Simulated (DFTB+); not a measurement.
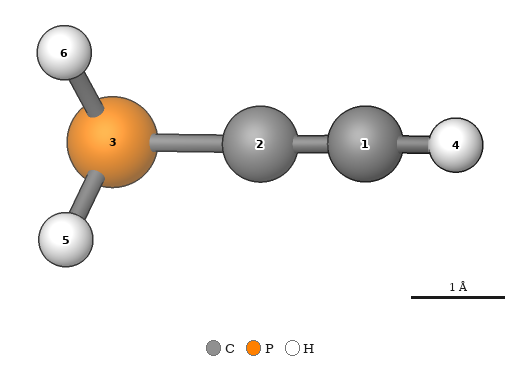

Fig. 1: The input geometry (ball-and-stick view, seen at a tilt; atoms are numbered from 1 in the order of the input). Bond lengths as drawn: C–C 1.20 Å, C–H 1.05 Å, C–P 1.76 Å and H–P 1.40 Å.

# C₂H₃P (charge +1): energy and gradient calculation

The run: energy and gradient calculation of C₂H₃P (ethynylphosphane), charge +1, multiplicity 2. Method and program: DFTB2, U-SCC, dispersion D4 (DFTB+ 25.1).

The geometry is that of the parent species in another charge or spin state. The geometry comes from this level: GFN2-xTB.

### The input (dftb_in.hsd)
```
# DFTB2 energy and gradient
Geometry {
  TypeNames {
    "C" "P" "H"
  }
  TypesAndCoordinates [Angstrom] {
    1 -1.317670 -0.882830 -0.123830
    1 -0.242190 -0.365280 0.019160
    2 1.392860 0.234230 0.296320
    3 -2.272100 -1.295750 -0.273880
    3 1.462050 0.935690 -0.914690
    3 0.977060 1.373930 0.996910
  }
}
Hamiltonian = DFTB {
  SCC = Yes
  SlaterKosterFiles = Type2FileNames {
    Prefix = "slakos/"
    Separator = ""
    Suffix = ".spl"
    LowerCaseTypeName = Yes
  }
  MaxAngularMomentum {
    C = "p"
    P = "d"
    H = "s"
  }
  Charge = 1
  SCCTolerance = 1e-08
  MaxSCCIterations = 300
  Filling = Fermi {
    Temperature [Kelvin] = 300
  }
  SpinPolarisation = Colinear {
    UnpairedElectrons = 1
  }
  SpinConstants {
    ShellResolvedSpin = No
    C = -0.023
    P = -0.015
    H = -0.072
  }
  Dispersion = DftD4 {
    s6 = 1.0
    s8 = 1.2916225
    s9 = 0.0
    a1 = 0.5965326
    a2 = 4.8778602
  }
}
Analysis {
  PrintForces = Yes
}
Options {
  WriteResultsTag = Yes
}
ParserOptions {
  ParserVersion = 14
}
```

Command:
```bash
dftb+ > output.log
```

### Log
```
|  DFTB+ development version (commit: a23bfb2)

Reading input file 'dftb_in.hsd'
Parser version: 14

--------------------------------------------------------------------------------
Reading SK-files:
./slakos/cc.spl
./slakos/cp.spl
./slakos/ch.spl
./slakos/pp.spl
./slakos/ph.spl
./slakos/hh.spl
Done.

Processed input in HSD format written to 'dftb_pin.hsd'

Starting initialization...
--------------------------------------------------------------------------------
WARNING!
-> Dipole printed for a charged system : origin dependent quantity
OpenMP threads:              1
Chosen random seed:          447134971
Current stacksize:           unlimited
Mode:                        Static calculation
Self consistent charges:     Yes
SCC-tolerance:                 0.100000E-07
Max. scc iterations:                    300
Shell resolved Hubbard:      No
Spin polarisation:           Yes
Nr. of up electrons:             8.000000
Nr. of down electrons:           7.000000
Periodic boundaries:         No
Electronic solver:           Relatively robust
Mixer:                       Broyden mixer
Mixing parameter:                  0.200000
Nr. of chrg. vec. in memory:            300
Max. SCC-cycles:                        300
Electronic temperature:              0.950045E-03 H      0.258520E-01 eV
Initial charges:             Set automatically (system chrg:   0.100E+01)
Included shells:             C:  s, p
                             P:  s, p, d
                             H:  s
Using DFT-D4 dispersion corrections
Spin coupling constants:     C   1(s)-1(s):  -0.230000E-01
                             C   1(s)-2(p):  -0.230000E-01
                             C   2(p)-1(s):  -0.230000E-01
                             C   2(p)-2(p):  -0.230000E-01
                             P   1(s)-1(s):  -0.150000E-01
                             P   1(s)-2(p):  -0.150000E-01
                             P   1(s)-3(d):  -0.150000E-01
                             P   2(p)-1(s):  -0.150000E-01
                             P   2(p)-2(p):  -0.150000E-01
                             P   2(p)-3(d):  -0.150000E-01
                             P   3(d)-1(s):  -0.150000E-01
                             P   3(d)-2(p):  -0.150000E-01
                             P   3(d)-3(d):  -0.150000E-01
                             H   1(s)-1(s):  -0.720000E-01
Extra options:
                             Mulliken analysis
                             Force calculation
Force type                   original

--------------------------------------------------------------------------------

***  Geometry step: 0

 iSCC Total electronic   Diff electronic      SCC error
    1   -0.60854262E+01    0.00000000E+00    0.66578072E+00
    2   -0.59002641E+01   -0.60854262E+01    0.71593293E+00
    3   -0.61066170E+01    0.18516213E+00    0.27202850E+00
    4   -0.61316990E+01   -0.20635293E+00    0.71222744E-01
    5   -0.61333925E+01   -0.25081979E-01    0.33062371E-01
    6   -0.61339783E+01   -0.16935448E-02    0.12818221E-01
    7   -0.61339781E+01   -0.58575517E-03    0.11359958E-01
    8   -0.61340016E+01    0.15045696E-06    0.31686655E-02
    9   -0.61340010E+01   -0.23439550E-04    0.23573394E-02
   10   -0.61340028E+01    0.60141146E-06    0.73560564E-03
   11   -0.61340029E+01   -0.18589017E-05    0.35247974E-03
   12   -0.61340029E+01   -0.48064761E-07    0.29518522E-03
   13   -0.61340029E+01    0.53212492E-08    0.16191168E-04
   14   -0.61340029E+01   -0.19504212E-07    0.47406181E-05
   15   -0.61340029E+01   -0.26778579E-11    0.44853517E-05
   16   -0.61340029E+01   -0.82005513E-11    0.55937329E-06
   17   -0.61340029E+01   -0.20445867E-11    0.10138721E-06
   18   -0.61340029E+01    0.13411494E-12    0.10764697E-06
   19   -0.61340029E+01   -0.49737992E-13    0.24900177E-08

Total Energy:                       -5.9099276041 H         -160.8173 eV
Extrapolated to 0K:                 -5.9099276145 H         -160.8173 eV
Total Mermin free energy:           -5.9099276250 H         -160.8173 eV
Force related energy:               -5.9099276250 H         -160.8173 eV

--------------------------------------------------------------------------------
--------------------------------------------------------------------------------
SCC                                    +       0.02 ( 87.2%)       0.02 ( 90.5%)
--------------------------------------------------------------------------------
Missing                                +       0.00 ( 12.8%)       0.00 (  9.5%)
Total                                  =       0.02 (100.0%)       0.02 (100.0%)
--------------------------------------------------------------------------------
```

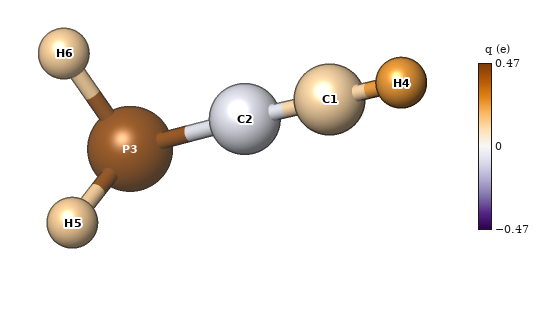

Fig. 2: Mulliken charges, as the colour of each atom (ball-and-stick view, seen at a tilt; atoms are numbered from 1 in the order of the input). By element: C −0.06 to +0.11, P +0.44 and H +0.13 to +0.23 e.

### Results in brief

- outcome: converged
- total energy: −5.909928 hartree
- dispersion energy: −0.001139 hartree
- basis functions: 20
- largest force: 4.758 eV/Å
- hardware: 1 thread of Intel Xeon @ 2.50GHz (Skylake/Cascade Lake), 64 GiB of memory available, shared host
- peak memory: 0.069 GiB

The DFTB+ run behind this (6 atoms in its input) took 0.1 s (wall time) on one thread of Intel Xeon Platinum 8259CL (Skylake/Cascade Lake). The machine was shared with other jobs.
